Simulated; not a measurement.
# Y2N monolayer: vibrational entropy S against temperature, fitted and tested on a withheld row

System: Y2N monolayer, 1 N and 2 Y in the cell. Cell as run: a = 3.369, b = 3.369, c = 28.600 Å, angles 90.0, 90.0, 120.0°, 3 atoms. From the study “Lattice dynamics of Y2N monolayer”.

Method: DFT LDA, scalar-relativistic, plane waves, PAW; PAW set soft_1. Settings shared by all rows: cutoff 420 eV, 18×18×1 k-mesh, 6×6×1 q-mesh, Methfessel-Paxton occupations, smearing width 0.2 eV, PAW set soft 1. Values taken over the cell's volume include its vacuum. The program's warnings: eigensolver not converged and symmetry narrowed by fft grid. The phonon runs are without spin polarisation, although the cell has an odd electron count. In a sheet or slab the interpolated bending branch near Γ is rough, since the rotational sum rule isn't imposed. A phonon run warned that its eigensolver left some bands unconverged in a pass. The starting cell was built on a prototype and not taken from a measurement. These are harmonic frequencies at zero temperature: anharmonic shifts, linewidths and thermal expansion are left out.

Harmonic thermodynamic functions per atom, from the density of states. Interpolated from a 6×6×1 q mesh.

Computed values, one withheld:

```tsv
temperature (K)	vibrational entropy S (J/mol-atom/K)
0	0.00
100	8.50
200	19.52
300	27.90
400	?
500	39.63
600	43.99
700	47.72
800	50.98
900	53.86
1000	56.45
```

Fit the rows given and predict the vibrational entropy S at temperature = 400 K.

**Law.** At high temperature the harmonic entropy is S = 3R [ln(T/θ₀) + 1] + b/T², with kθ₀ the geometric mean of ħω, so S − 3R ln T is a straight line in 1/T² (3R = 24.943 J/(mol K), T in K). Only rows from 300 K up are used. In symbols, S − 3R ln T = c0 + c1 (10⁴/T²), with vibrational entropy S in J/mol-atom/K.

**Fit.** Least squares on 7 rows: the means are 0.0338953 for 10⁴/T² and -115.491 for S − 3R ln T; the sums about the means are Sxx = 0.00758787 and Sxy = 0.110692. So c1 = Sxy/Sxx = 14.588 and c0 = -115.491 − c1 × 0.0338953 = -115.986.

```tsv
temperature (K)	10⁴/T²	S − 3R ln T	computed	fit	computed − fit
300	0.11111	-114.3717	27.90	27.907	-0.007
500	0.04	-115.3835	39.63	39.611	0.019
600	0.027778	-115.5712	43.99	43.980	0.010
700	0.020408	-115.6862	47.72	47.718	0.002
800	0.015625	-115.7569	50.98	50.979	0.001
900	0.012346	-115.8149	53.86	53.869	-0.009
1000	0.01	-115.8529	56.45	56.463	-0.013
```

The intercept is 3R (1 − ln θ₀), so θ₀ = exp(1 − c0/3R) = 284 K, or 198 cm⁻¹.

**Prediction.** At temperature = 400 K, 10⁴/T² = 0.0625, the fit gives S − 3R ln T = -115.0743, so the law predicts 34.373 J/mol-atom/K. The computed value is 34.39 J/mol-atom/K, 0.017 above the prediction (under 0.1 % of it). The row lies between fitted rows, so this is an interpolation.

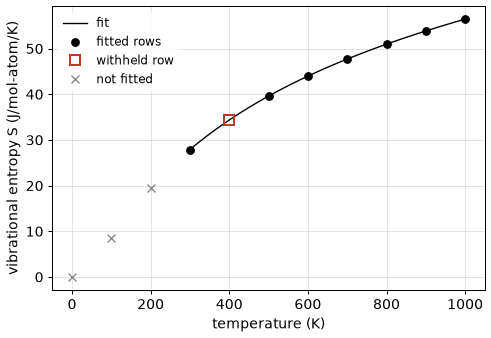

The rows, the fitted law and the withheld row.

The run (DFPT phonons, LDA, Y2N, 3 atoms, k-mesh 18×18×1, cutoff 420 eV, q-mesh 6×6×1) took 26 min on 4 threads of Arm Neoverse V1, shared host.

[Logs are printed without paths, hosts, clocks, repeated set-up lines and the standing remarks that a program may print on its own settings, such as how far it seeks lower states.]

[Hosts, paths, dates, database ids (printed as entryN), source tags and the programs' standing remarks are cut or masked in the printed files.]
